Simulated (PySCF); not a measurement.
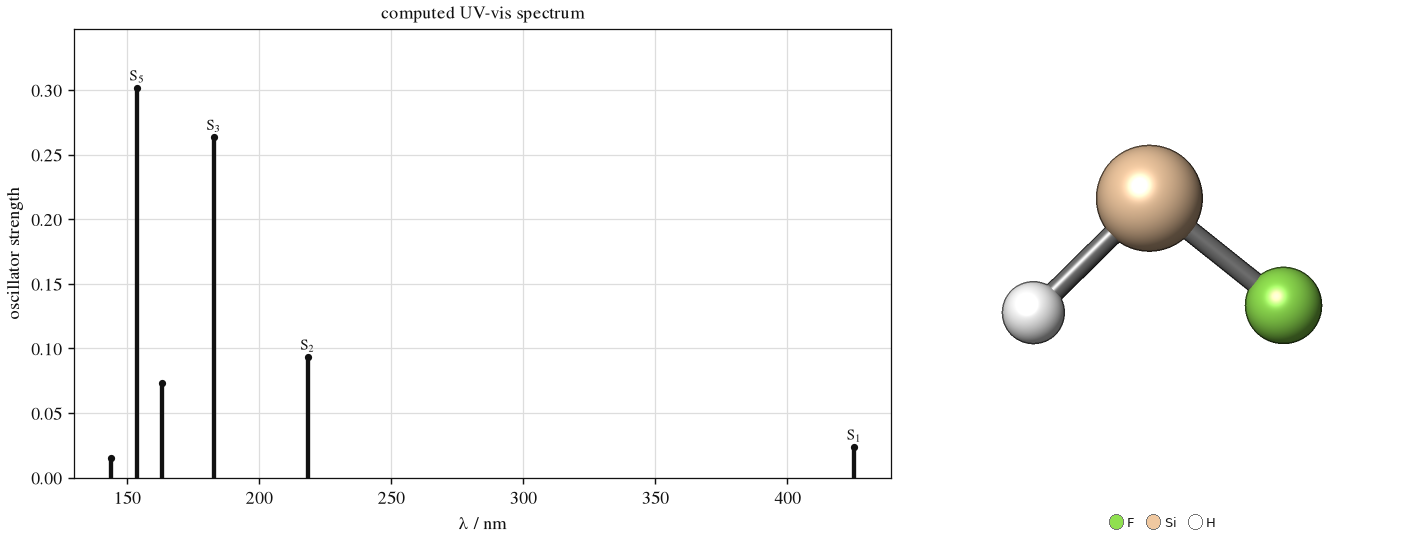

Computed absorption of SiHF, SMILES F[SiH]. Vertical TDDFT excitations, CAM-B3LYP/def2-SVPD (IEF-PCM cyclohexane) with PySCF, at a PBE0-D3(BJ)/def2-SVP geometry (no frequency check). The lowest 6 singlet states are shown.

Q: Where is the lowest singlet, and is it bright?

A: S1 lies at 2.92 eV (425 nm) with f = 0.024, mainly HOMO → LUMO (99 %); it is weak.

Q: Which of the computed transitions is the brightest, and what character does the calculation give it?

A: S5 at 8.07 eV (154 nm), f = 0.302, mainly HOMO → LUMO+3 (93 %).

Note: states above the negative HOMO energy depend on the basis; core orbitals are frozen in the response.

Time and hardware: the TDDFT CAM-B3LYP/def2-SVPD run behind this (3 atoms in its input) took 2.7 s of wall time on one thread of Intel Xeon at 2.5 GHz, with a peak memory of 0.28 GiB. The host was shared with other jobs.
